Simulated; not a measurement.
# C2H7FSi2: what the fields show

```xyz
12

F     1.5862    1.8700   -0.5617
C     0.8112    0.8005   -0.2476
Si    1.7416   -0.7590    0.0938
C    -0.5130    1.0238   -0.2300
Si   -1.9031   -0.1044    0.1334
H     1.4492   -1.7686   -0.9566
H     1.3235   -1.3269    1.4023
H     3.2062   -0.5127    0.1283
H    -0.8524    2.0282   -0.4649
H    -1.8067   -1.3126   -0.7214
H    -1.8524   -0.5208    1.5556
H    -3.1902    0.5825   -0.1311
```

Not at a stationary point (largest force 1.9 eV/Å).

Method: SCF cam_b3lyp, Gaussian basis.

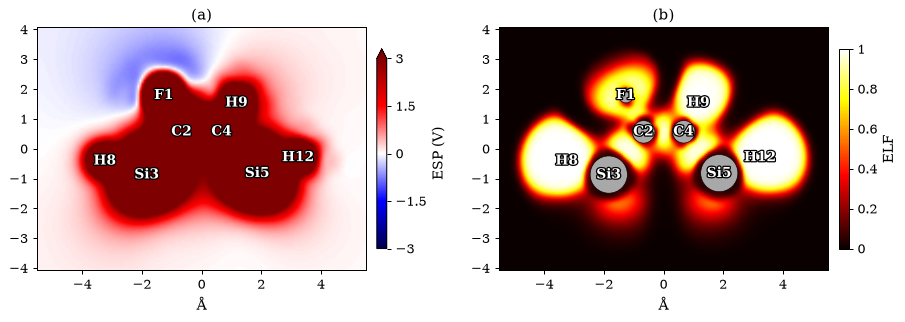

Figure 1. (a) electrostatic potential; (b) electron localisation function on the plane of atoms F1, C2 and Si3. Grey discs cover the atomic cores in the ELF map.

Question: Read the bonding off the picture.

Answer: The section cuts through F, C, Si and H sites. C–C (1.34 Å): the ELF peaks at about 0.95 between the atoms; a short, multiple covalent bond. C–F (1.36 Å): the ELF peaks at about 0.85 between the atoms, as expected for a shared but strongly polarised pair. C–Si (1.83 Å): the ELF peaks at about 0.95 between the atoms: a covalent bond. C–H (1.09 Å): the ELF climbs to about 1 towards the hydrogen, as it does in any bond to H; a covalent bond by its length. Si–H (1.48 Å): the ELF climbs to about 1 towards the hydrogen. The ELF also peaks beside F1, away from the bonds: lone-pair regions. In this plane, outside the dense part of the molecule, the potential is most negative (−0.8 V) near F1.

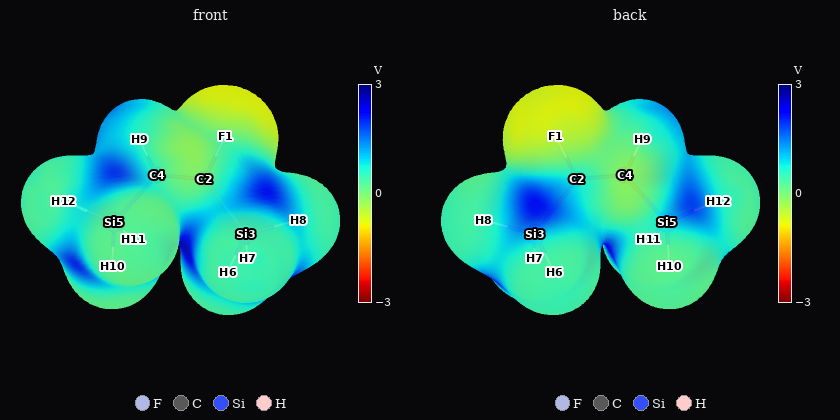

Figure 2. The electrostatic potential painted on the density surface at 0.004 e/bohr³, seen from the front and from behind; red is negative and blue positive.

Question: Which sites attract a positive test charge, and which a negative one?

Answer: A positive charge is drawn to the negative regions and a negative charge to the positive ones. The most negative region (about −0.8 V) lies over F1, the most positive (about +2.5 V) over Si3 and Si5.

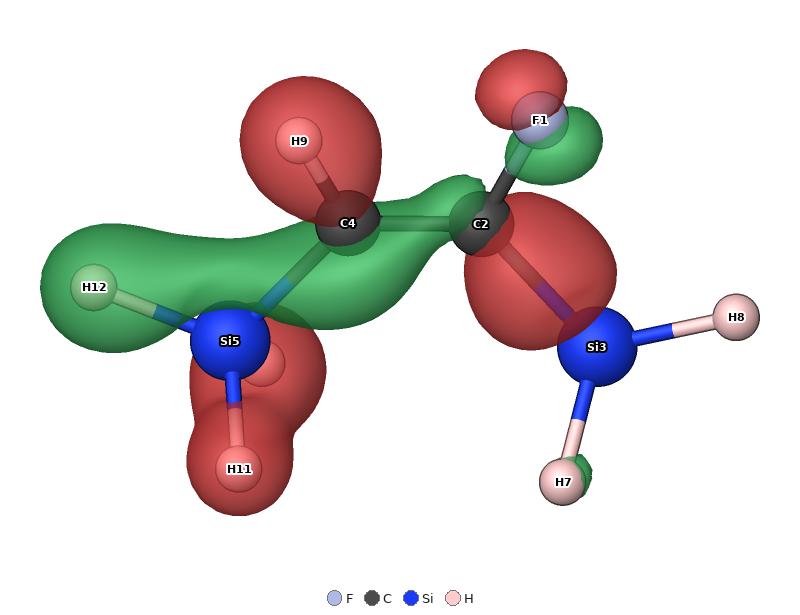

Figure 3. The HOMO−1 at ±0.15 Å⁻³ᐟ² (green and red are the two phases), seen at a tilt.

Question: Where does this orbital lie, and at what energy?

Answer: Its weight (Hirshfeld) is mainly on Si5 (about 20 %), C4 (about 15 %), C2 (about 15 %), Si3 (about 10 %), H10 (about 10 %) and H9 (about 10 %). Its energy is −10.77 eV.

Run time: the run behind this (12 atoms in its input) took 6.8 s (wall time) on one thread of Arm Neoverse V1. The host was shared with other jobs. The program was a development build.
